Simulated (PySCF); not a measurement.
C$_{4}$H$_{9}$FOSi

```xyz
16

C    -0.2648   -1.7781   -0.9147
C    -0.0089   -0.8053   -0.0515
C     1.2373    0.0274   -0.2226
C     0.9463    1.3679   -0.8894
F     0.3007    2.2277   -0.0247
Si   -1.1638   -0.4228    1.4084
O    -2.0091    0.9459    1.2124
H     0.3938   -2.0140   -1.7395
H    -1.1471   -2.3890   -0.8291
H     1.7019    0.2189    0.7471
H     1.9576   -0.4962   -0.8564
H     0.2889    1.2499   -1.7563
H     1.8711    1.8745   -1.1829
H    -2.2213   -1.4184    1.4907
H    -0.3138   -0.3489    2.6031
H    -1.5764    1.7694    0.9938
```

Geometry: GFN2-xTB.

The calculation used PySCF, PBE0/pcSseg-1, SCF density, gas phase, non-relativistic.

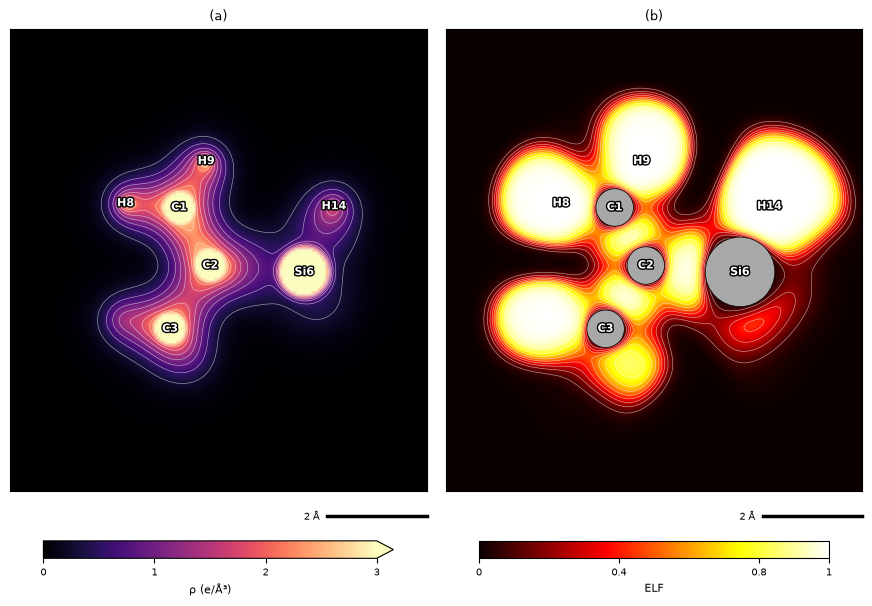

Figure 1. (a) electron density; (b) ELF on the plane of atoms C2, C1 and H9. Grey discs cover the atomic cores in the ELF map.

> Interpret the plot.

- Atoms in the plane: C, Si and H.
- C–C (1.33 Å): the density is about 2.3 e/Å³ at the midpoint; the ELF peaks at about 0.90 between the atoms: a multiple bond.
- C–Si (1.90 Å): ρ at the midpoint is about 0.93 e/Å³; the ELF peaks at about 1 between the atoms, as expected for a covalent bond.
- C–C (1.51 Å): ρ at the midpoint is about 1.7 e/Å³; the ELF peaks at about 0.95 between the atoms, as expected for a shared electron pair.
- C–H (1.08 Å): ρ is about 2 e/Å³ halfway; the ELF climbs to about 1 towards the hydrogen, as it does in any bond to H: a covalent bond by its length.

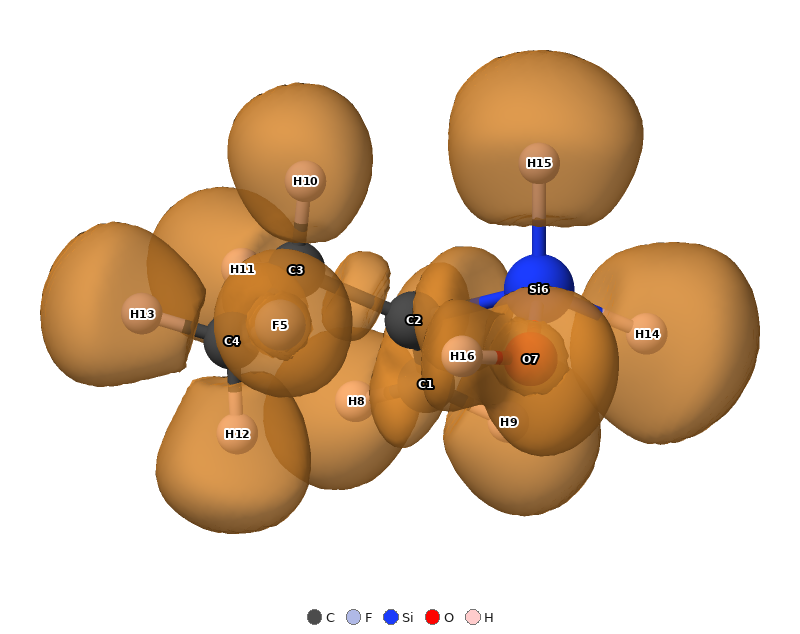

Figure 2. Isosurface of the electron localisation function at 0.75 (orange), seen from one side. Only the valence region is drawn (cores and ρ < 0.01 e/Å³ removed).

> Where are the electrons localised?

The surface consists of three regions between bonded C–C atoms (shared pairs), one region between bonded C–Si atoms (shared pairs), eight regions around hydrogen nuclei, one region on F in which the atom's valence shell and bonds are merged and one joined region spread over several atoms (H, O), in which their bonds and any lone pairs are merged. Profiles from the grid: C–F (1.38 Å): the ELF peaks at about 0.85 between the atoms (a polar covalent bond).

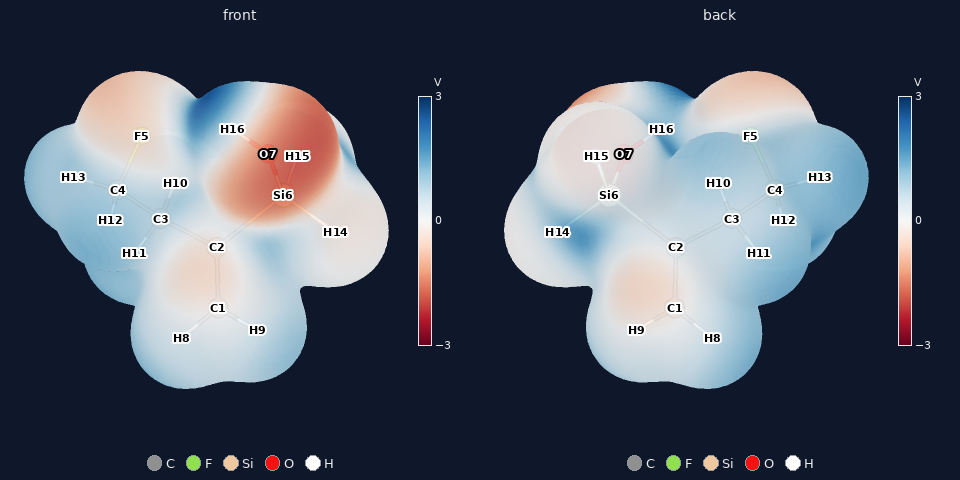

Figure 3. The electrostatic potential painted on the density surface at 0.004 e/bohr³, seen from the front and from behind; red is negative and blue positive.

> Describe the electrostatic potential map.

The most negative region (about −1.9 V) lies over O7, the most positive (about +2.3 V) over H16. O7 is a likely acceptor of a hydrogen bond.

> What dipole moment does the calculation give?

Its dipole moment is 3.08 D.

Timing: the PBE0/pcSseg-1 NMR shielding run behind this (16 atoms in its input) took 28 s on one thread of Arm Neoverse V1, with a peak memory of 0.77 GiB. The host was shared with other jobs.
